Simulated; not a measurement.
C$_{2}$H$_{5}$AlZn

Input file:

```
crystal:
  periodic: [false, false, false]
  atoms:
    - {symbol: C, position_ang: [0.758873, 2.393478, -0.295921]}
    - {symbol: C, position_ang: [1.975961, 2.130588, 0.212812]}
    - {symbol: Al, position_ang: [2.248798, 0.757295, 1.588936]}
    - {symbol: Zn, position_ang: [3.090179, -1.102126, -0.031611]}
    - {symbol: H, position_ang: [0.956422, -0.050306, 2.071609]}
    - {symbol: H, position_ang: [3.578680, 0.755479, 2.475653]}
    - {symbol: H, position_ang: [-0.123858, 1.826820, 0.002264]}
    - {symbol: H, position_ang: [0.574662, 3.184159, -1.026125]}
    - {symbol: H, position_ang: [2.798092, 2.754226, -0.150570]}
basis:
  gaussian:
    orbitals: def2-TZVPD
total_charge: 0
hamiltonian:
  xc: {name: PBE0}
output: {forces: true, orbitals: {seedname: orbitals}}
```

Launched as:

```sh
dft run input.yaml --threads 1 --pin off --max-ram 2610MiB --events-out events.jsonl --progress --plain --runs-dir runs
```

Geometry: B3LYP/6-31G*.

The calculation used an electronic-structure code, isolated molecule in a Gaussian basis; Kohn-Sham density functional theory, functional PBE0.

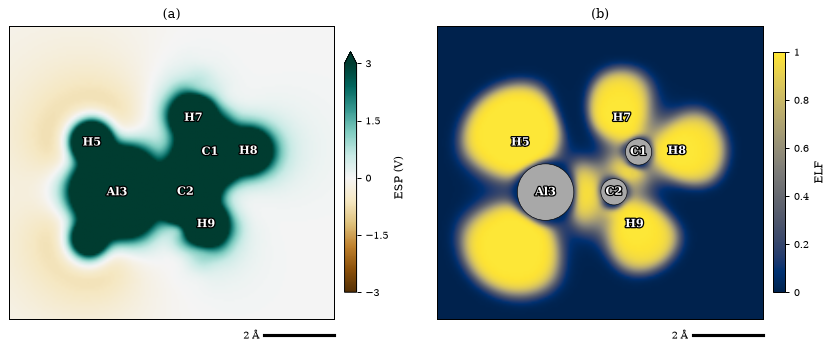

Figure 1. (a) molecular electrostatic potential; (b) electron localisation function on the plane of atoms Al3, C2 and H9. Grey discs cover the atomic cores in the ELF map.

What does the map show?

Answer.
- Atoms in the plane: C, Al and H.
- C–C (1.35 Å): the ELF peaks at about 0.95 between the atoms (a multiple bond).
- C–Al (1.96 Å): the ELF peaks at about 0.95 between the atoms (a polar covalent bond).
- C–H (1.09 Å): the ELF climbs to about 1 towards the hydrogen, as it does in any bond to H (an ordinary covalent bond to hydrogen).
- Al–H (1.60 Å): the ELF climbs to about 1 towards the hydrogen.
- In this plane, outside the dense part of the molecule, the potential is most negative (−0.7 V) near H5.

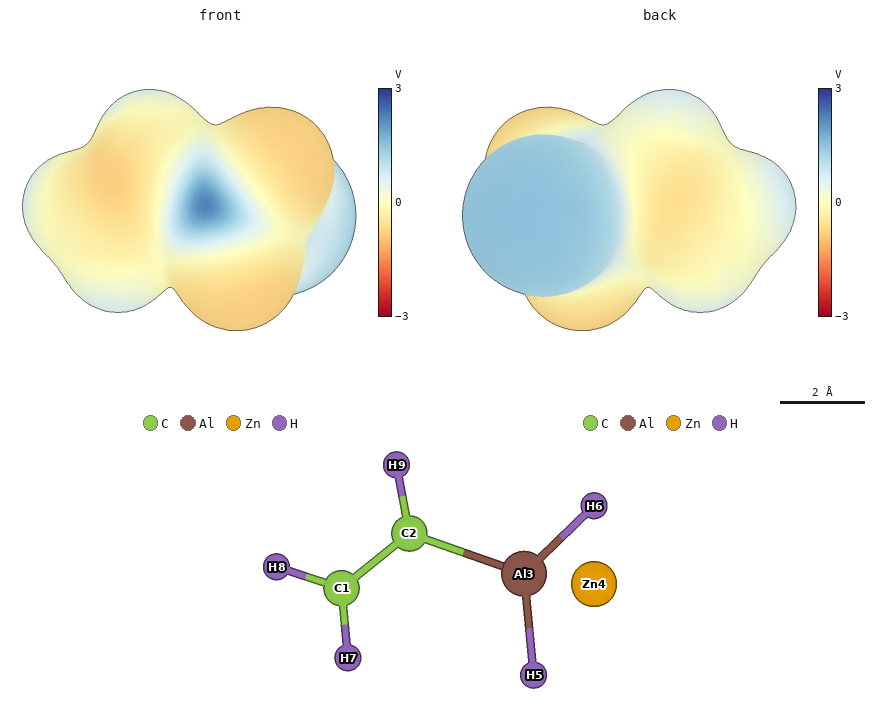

Figure 2. The molecular electrostatic potential painted on the density surface at 0.002 e/bohr³, seen from the front and from behind; the colour scale runs from red (negative) to blue (positive). The bare structure is drawn below in the same view.

Where is the surface potential most negative and most positive?

Answer. The most negative region (about −0.8 V) lies over C1, C2, H5 and H6, the most positive (about +2.0 V) over Al3.

How polar is the molecule by this calculation?

Answer. Its dipole moment is 2.61 D.

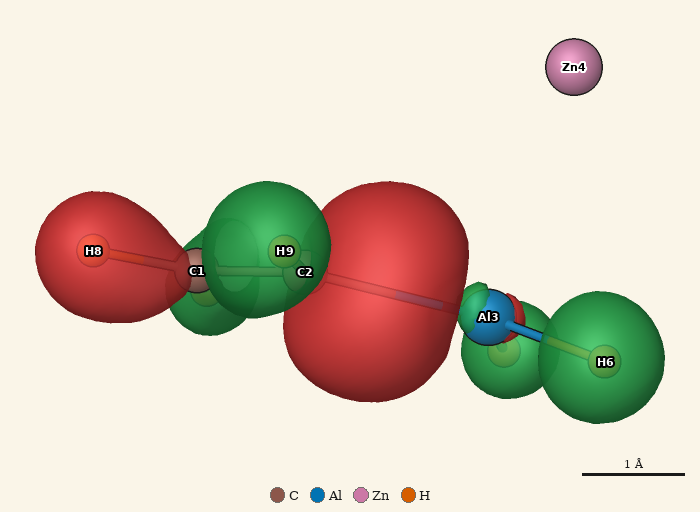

Figure 3. The HOMO−1 at ±0.15 Å⁻³ᐟ² (green and red are the two phases), seen from one side.

What is the character of this orbital?

Answer. It lies mainly on C2 (about 35 %), Al3 (about 20 %), C1 (about 10 %), H6 (about 10 %), H9 (about 5 %) and H8 (about 5 %). Its energy is −7.78 eV.

Timing: the run behind this (9 atoms in its input) needed 17 s (wall time) on one thread of Arm Neoverse V1. The host was shared, so the time is rough. The program was a development build.
